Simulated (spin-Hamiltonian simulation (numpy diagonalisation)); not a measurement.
# V³⁺: spin levels against field

Levels of a spin Hamiltonian for V³⁺ with the field along x. Spin S = 1; g = 1.9175, 1.9207 and 1.9378 along x, y and z; D = −196000 MHz; E = −54900 MHz.

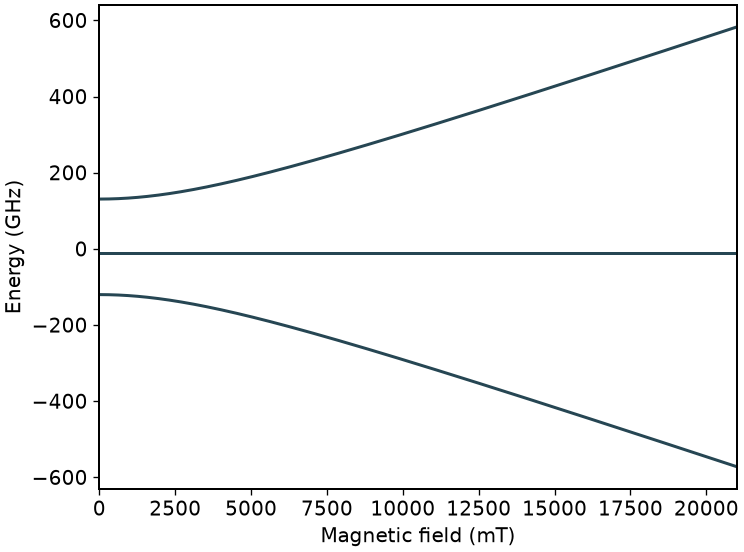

The diagram has 3 levels: 2S + 1 = 3 for the electron spin; the nucleus is left out. At zero field they fall into three groups between 0 and 251000 MHz above the lowest. The splitting is the zero-field splitting of the electron spin. No allowed transition of 9.4 GHz occurs in this range of field.

Values given without a source come from calculations.
